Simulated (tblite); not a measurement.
**Run report: C$_{5}$H$_{8}$O$_{2}$S, molecular dynamics**

C$_{5}$H$_{8}$O$_{2}$S, computed with GFN2-xTB Langevin dynamics, gas phase (tblite 0.8.0).

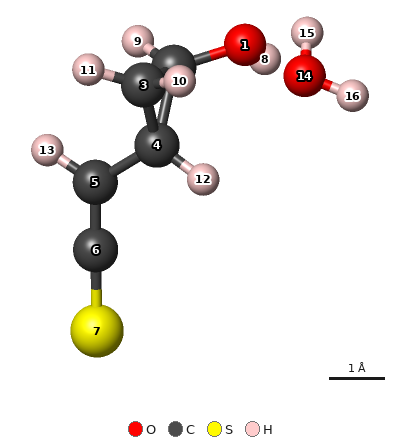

**Figure 1.** The starting structure (ball-and-stick view, seen at a tilt; atoms are numbered from 1 in the order of the input). Bond lengths as drawn: C–C 1.30 to 1.52 Å, C–H 1.08 to 1.09 Å, C–O 1.38 Å, C–S 1.56 Å and H–O 0.96 to 0.97 Å.

### Input
```
{"job": {"kind": "md", "xc": "GFN2-xTB", "basis": "xTB", "temperature": 100.0, "steps": 2000}, "charge": 0, "multiplicity": 1, "parts": [{"atoms": "0-12", "charge": 0, "multiplicity": 1}, {"atoms": "13-15", "charge": 0, "multiplicity": 1}]}
O     -2.310936    -0.622312     0.863546
C     -1.308292    -0.608529    -0.088027
C     -0.200946    -1.603584     0.044065
C      0.081308    -0.143032     0.297970
C      0.890662     0.631458    -0.665990
C      1.665614     1.622331    -0.341361
S      2.590044     2.811613     0.066401
H     -2.673508     0.277705     0.954562
H     -1.646052    -0.362516    -1.094050
H     -0.223556    -2.257961     0.900556
H      0.188652    -2.057659    -0.853798
H      0.213140     0.148651     1.331471
H      0.812702     0.343916    -1.705782
O     -3.527759     1.912683     1.087920
H     -4.378378     1.919780     0.643054
H     -3.676255     2.179501     1.998217
```

The first line tells a small driver script what to run in tblite; the rest is the geometry in Å.

Machine: 1 CPU thread, shared host.

Command:
```bash
OMP_NUM_THREADS=1 python <driver script> task.json out
```

### Output
```
t/fs     T/K      E/eV
    0.0    98.5   -709.30757
   75.0    62.4   -709.14944
  150.0    90.9   -709.09023
  225.0    92.3   -709.15613
  300.0   104.1   -709.15746
  375.0    85.2   -709.15141
  450.0   107.1   -709.16988
  525.0    90.5   -709.18925
  600.0    93.4   -709.21691
  675.0    93.0   -709.16615
  750.0   147.1   -709.18938
  825.0    81.6   -709.14244
  900.0   113.9   -709.12776
  975.0   107.3   -709.12773
```

### Trajectory as extended XYZ (Å, eV, eV/Å), 6 of the 14 frames kept, from step=0 to step=1950
```
16
Properties=species:S:1:pos:R:3:forces:R:3 step=0 time_fs=0.0 energy=-709.30757 temperature=98.5
O    -1.4670   -0.8843    0.6486    0.0050   0.0020  -0.0060
C    -0.4643   -0.8705   -0.3029    0.0040  -0.0070  -0.0070
C     0.6430   -1.8656   -0.1709    0.0010  -0.0050  -0.0010
C     0.9253   -0.4050    0.0830   -0.0040   0.0000   0.0040
C     1.7346    0.3695   -0.8809   -0.0020   0.0030   0.0070
C     2.5096    1.3603   -0.5563   -0.0030  -0.0030  -0.0010
S     3.4340    2.5496   -0.1485    0.0000  -0.0050  -0.0040
H    -1.8295    0.0157    0.7396   -0.0010   0.0020  -0.0050
H    -0.8021   -0.6245   -1.3090   -0.0040   0.0020  -0.0010
H     0.6204   -2.5200    0.6856   -0.0010   0.0020   0.0070
H     1.0326   -2.3197   -1.0687    0.0030   0.0010  -0.0040
H     1.0571   -0.1134    1.1165    0.0010   0.0060   0.0040
H     1.6567    0.0819   -1.9207    0.0010   0.0020   0.0010
O    -2.6838    1.6507    0.8730   -0.0070  -0.0020   0.0130
H    -3.5344    1.6578    0.4281    0.0000   0.0010   0.0050
H    -2.8323    1.9175    1.7833    0.0070  -0.0020  -0.0130
16
Properties=species:S:1:pos:R:3:forces:R:3 step=450 time_fs=225.0 energy=-709.15613 temperature=92.3
O    -1.5122   -1.1161    0.9484    0.2880   0.8760  -0.4100
C    -0.5561   -0.9883   -0.0667   -0.1100  -0.8340  -0.1940
C     0.5888   -1.9745    0.0353   -0.2630   1.1260  -1.0400
C     0.8364   -0.5138    0.2801    0.1830   0.3040  -0.0820
C     1.6840    0.1930   -0.7059    0.5420   1.1510   0.5210
C     2.4978    1.2069   -0.4906   -0.9930  -0.7690   0.0710
S     3.3199    2.5063   -0.2318    0.1310  -0.0400  -0.0090
H    -1.9106   -0.2290    1.0866    0.0510  -0.4620  -0.0220
H    -0.9818   -0.7810   -1.0605    0.2470   0.0340   0.3710
H     0.5826   -2.5828    0.8719   -0.0350  -1.1040   1.2880
H     1.0363   -2.3970   -0.8460   -0.1580  -0.1160  -0.1770
H     0.9608   -0.2048    1.3019    0.1190   0.1310   0.2370
H     1.6553   -0.1796   -1.7027   -0.0460  -0.2780  -0.5680
O    -2.7536    1.5143    0.9384   -0.1490   0.2300   0.0510
H    -2.5716    2.2145    0.3071    0.1210  -0.0740  -0.0690
H    -3.4860    1.8399    1.4712    0.0720  -0.1770   0.0320
16
Properties=species:S:1:pos:R:3:forces:R:3 step=750 time_fs=375.0 energy=-709.15141 temperature=85.2
O    -1.4218   -1.2015    1.0701   -0.3870   0.1150   0.4300
C    -0.4919   -1.2548    0.0568   -0.1560   0.2220  -0.4280
C     0.7548   -2.0696    0.2441   -0.5400  -1.4820  -0.4760
C     0.8556   -0.6129    0.2434    0.4390   1.5310  -0.0440
C     1.5218    0.1037   -0.8806   -0.7280  -0.7150  -0.0630
C     2.2002    1.1684   -0.6301    0.7640   1.2510  -0.0850
S     2.9845    2.4863   -0.2529   -0.3920  -0.7350  -0.1860
H    -1.9304   -0.3588    1.0862    0.4800  -0.3580  -0.2680
H    -0.9236   -1.2128   -0.9405    0.0050  -0.0070  -0.0970
H     0.8002   -2.5810    1.1702    0.2260  -0.2930   0.7590
H     1.1118   -2.6938   -0.5780   -0.0750   0.4660   0.1290
H     1.0183   -0.0953    1.1797   -0.0140  -0.2020   0.2270
H     1.3085   -0.3191   -1.8577    0.3290   0.2910   0.0930
O    -2.4667    1.5594    0.7693    1.2480  -0.4990   0.0710
H    -1.6909    2.1409    0.7887   -0.3950  -0.2080  -0.0140
H    -3.2376    2.0916    0.7187   -0.8030   0.6230  -0.0480
16
Properties=species:S:1:pos:R:3:forces:R:3 step=1200 time_fs=600.0 energy=-709.21691 temperature=93.4
O    -1.2169   -1.3474    1.4636   -0.4250   0.6770  -0.2100
C    -0.3973   -1.2814    0.3508    0.1410   0.0180   0.5380
C     0.9122   -1.9967    0.3464   -0.1690   0.1970  -0.4710
C     0.8936   -0.4802    0.4432   -0.0590  -0.4910  -0.3380
C     1.3575    0.3115   -0.6988   -0.3610  -0.3910  -0.9140
C     1.9928    1.4353   -0.6326    0.3150   0.5800   0.0330
S     2.7484    2.8051   -0.5140   -0.1630  -0.2910  -0.0320
H    -1.7881   -0.5274    1.4288    0.4980  -0.8430   0.2000
H    -0.9331   -1.2744   -0.5879   -0.0950   0.1470  -0.2470
H     1.2199   -2.5192    1.2179    0.0800  -0.3350   0.4500
H     1.1668   -2.4858   -0.5936    0.1700   0.2660   0.3030
H     1.1513   -0.0432    1.3914   -0.0730  -0.0980   0.2960
H     1.1073   -0.1212   -1.6812    0.2240   0.3310   0.4150
O    -2.1512    1.1514    1.0266   -0.5360  -0.1870  -0.3170
H    -1.5343    1.6990    1.4941    0.3610   0.3900   0.1850
H    -2.3329    1.5416    0.1670    0.0910   0.0310   0.1090
16
Properties=species:S:1:pos:R:3:forces:R:3 step=1500 time_fs=750.0 energy=-709.18938 temperature=147.1
O    -1.2126   -1.5079    1.2396   -1.0140   0.5310   0.6980
C    -0.2301   -1.4327    0.3178    0.7150   0.2470  -0.0790
C     1.1040   -1.9885    0.6568    0.7910  -1.7830  -0.2210
C     0.9679   -0.5312    0.5279    0.1060   1.2150   0.2830
C     1.5465    0.1699   -0.6295    0.2680   0.8100  -0.2720
C     2.0164    1.3911   -0.6623    0.3020   0.1690   0.1470
S     2.7128    2.8078   -0.7095   -0.4780  -0.7560   0.0360
H    -1.5935   -0.6146    1.3886    0.0000  -0.3930  -0.0900
H    -0.4993   -1.5105   -0.7180   -0.5030  -0.1610  -0.4730
H     1.2747   -2.3965    1.6482   -0.1420   0.0720  -0.1950
H     1.5972   -2.5611   -0.1352    0.0010   0.2680   0.3550
H     1.0123    0.0237    1.4659   -0.0610  -0.0130  -0.2300
H     1.5369   -0.3411   -1.5848   -0.0520  -0.1460   0.0500
O    -1.9933    1.3230    1.2649    0.1460  -0.0490  -0.0190
H    -1.2121    1.7694    0.9183   -0.2210   0.0240   0.0870
H    -2.5925    1.9820    1.6261    0.1400  -0.0340  -0.0760
16
Properties=species:S:1:pos:R:3:forces:R:3 step=1950 time_fs=975.0 energy=-709.12773 temperature=107.3
O    -1.1742   -1.2822    0.8105   -0.2350   0.7250  -0.0570
C    -0.0872   -1.4792   -0.0223    0.2510   0.4550   1.0020
C     1.1161   -2.1312    0.5626    0.7240  -0.3880   0.7110
C     1.1797   -0.6696    0.1989    0.0430  -0.3220  -0.0190
C     2.0048   -0.1824   -0.9501    0.1240  -0.5370   0.2160
C     2.4608    1.0302   -0.8673   -0.0330  -0.0850  -0.0430
S     2.8496    2.5056   -0.5566    0.0940   0.2180  -0.1040
H    -1.5079   -0.3588    0.6901    0.1740  -0.6220   0.1030
H    -0.3516   -1.6716   -1.0259   -0.1920  -0.3330  -1.0850
H     1.1166   -2.3888    1.6412   -0.1760   0.3220  -0.8400
H     1.7439   -2.8086    0.0018   -0.3040  -0.1190  -0.2040
H     1.2043   -0.0228    1.0573   -0.2170   0.3750   0.0500
H     2.3190   -0.8978   -1.7150   -0.3000   0.4030   0.2720
O    -2.1090    1.5046    0.5157    0.5900  -0.6300  -0.9470
H    -2.2599    2.0312   -0.2774   -0.0670  -0.0040   0.3450
H    -2.5228    1.8924    1.2647   -0.4760   0.5430   0.6000
```

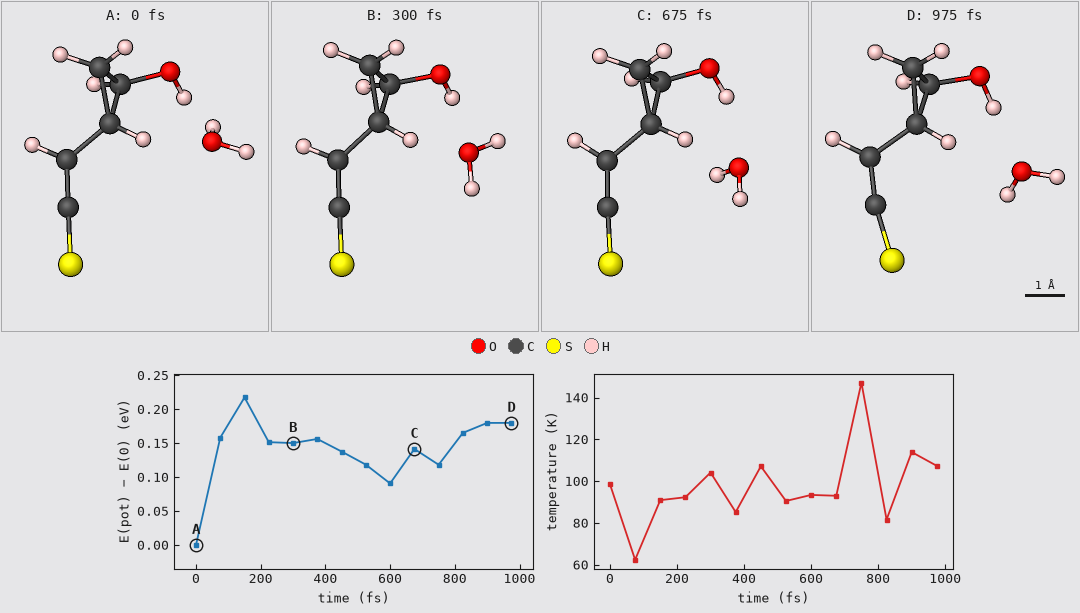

**Figure 2.** Frames of the molecular dynamics (ball-and-stick, seen at a tilt) above the curves, on which the letters mark them. The trajectory kept here has 14 frames over 975 fs. The temperature starts at 98 K, ranges from 62 to 147 K and averages 104 K over the second half. The potential energy ends 0.180 eV above its first value. After an unweighted best fit of the last frame on the first, the root-mean-square displacement is 0.46 Å, and H15 has moved furthest (1.27 Å).

### Results in brief

| quantity | value |
| --- | --- |
| outcome | finished |
| mean temperature over the second half | 104 K |
| trajectory | 14 frames kept, 975 fs |
| wall time | 12 s |
| peak memory | 0.26 GiB |

Hardware used: one thread of Arm Neoverse V2. The machine was shared with other jobs.
